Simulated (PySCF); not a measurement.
## Electronic structure of CH₈GeO₂Si₂ in real space

```yaml
atoms:
  - { symbol: Ge, position_ang: [-2.5582, 0.1832, -0.4962] }
  - { symbol: Si, position_ang: [-0.3752, -0.5116, -0.7026] }
  - { symbol: O, position_ang: [0.1757, -1.1134, 0.6991] }
  - { symbol: C, position_ang: [1.4433, -0.6637, 1.1491] }
  - { symbol: Si, position_ang: [1.8899, 0.8814, 0.0991] }
  - { symbol: O, position_ang: [0.6343, 0.7733, -0.9231] }
  - { symbol: H, position_ang: [-3.0032, 1.1473, -1.5520] }
  - { symbol: H, position_ang: [-3.0049, 0.8242, 0.7844] }
  - { symbol: H, position_ang: [-3.5044, -0.9660, -0.6635] }
  - { symbol: H, position_ang: [-0.0772, -1.3981, -1.8284] }
  - { symbol: H, position_ang: [1.3578, -0.4749, 2.2216] }
  - { symbol: H, position_ang: [2.1589, -1.4807, 1.0177] }
  - { symbol: H, position_ang: [3.1135, 0.6785, -0.6617] }
  - { symbol: H, position_ang: [1.7502, 2.1288, 0.8365] }
```

Geometry: GFN2-xTB.

All numbers below come from PySCF, B3LYP/pcSseg-1, SCF density, in a acetone solvent model, non-relativistic.

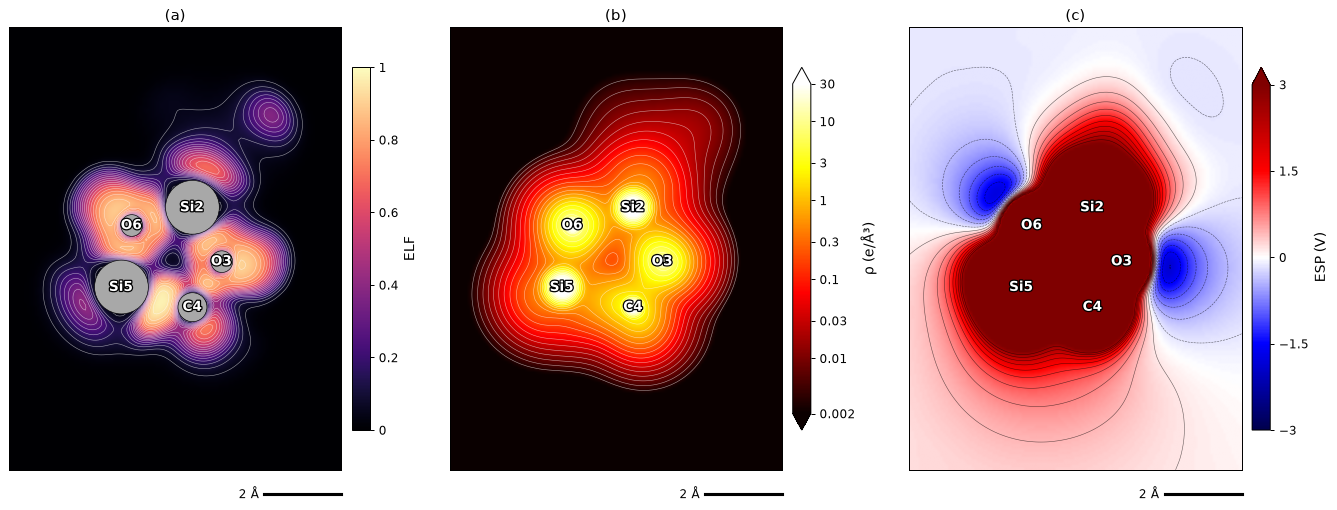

Figure 1. (a) electron localisation function; (b) electron density; (c) molecular electrostatic potential on the plane of atoms C4, Si5 and O6. Grey discs cover the atomic cores in the ELF map.

What does the map show?

Answer. Atoms in the plane: Si, O and C.
C–O (1.42 Å): the density is about 1.9 e/Å³ at the midpoint, with its minimum of 1.7 e/Å³ about 0.5 Å from C; the ELF peaks at about 0.85 between the atoms; a polar covalent bond.
Si–O (1.62 Å): the density is about 1.2 e/Å³ at the midpoint; the ELF peaks at about 0.85 between the atoms; a polar covalent bond.
C–Si (1.92 Å): the density is about 0.93 e/Å³ at the midpoint; the ELF peaks at about 1 between the atoms: a shared electron pair.
The ELF also peaks beside O3 and O6, away from the bonds: lone-pair regions.
Outside the dense part of the molecule the potential is most negative (−1.9 V) near O3.

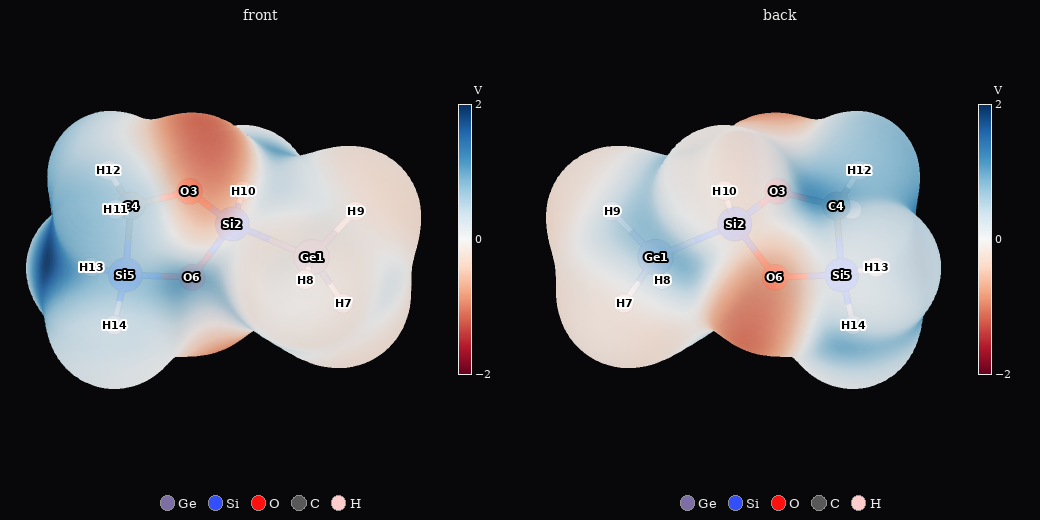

Figure 2. The molecular electrostatic potential painted on the density surface at 0.001 e/bohr³, seen from the front and from behind; the colour scale runs from red (negative) to blue (positive).

Which sites attract a positive test charge, and which a negative one?

Answer. A positive charge is drawn to the negative regions and a negative charge to the positive ones. The most negative region (about −1.1 V) lies over O3 and O6, the most positive (about +1.8 V) over Si5.

Timing: the B3LYP/pcSseg-1 NMR shielding run behind this (14 atoms in its input) took 31 s on one thread of Arm Neoverse V2, with a peak memory of 1 GiB. The host was shared with other jobs.
